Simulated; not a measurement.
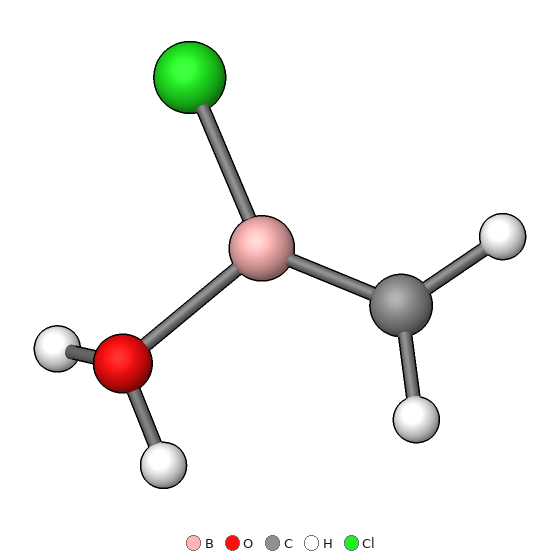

Harmonic vibrations computed with RKS PBE0-D4/def2-TZVP at a stationary point of the same level.

### Is this a minimum or a saddle point?

A minimum: no imaginary frequency, and the lowest mode lies at 175 cm⁻¹.

### How many vibrational modes are there, and where do they lie?

18 modes: 175, 291, 296, 405, 533, 555, 653, 705, 729, 806, 955, 1355, 1560, 1601, 3144, 3233, 3739, 3842 cm⁻¹.

Cost: the PBE0-D4/def2-TZVP vibrational analysis behind this (8 atoms in its input) took 1.7 min of wall time on 2 threads of Arm Neoverse V2. The host was shared, so the time is rough. The program was a development build.
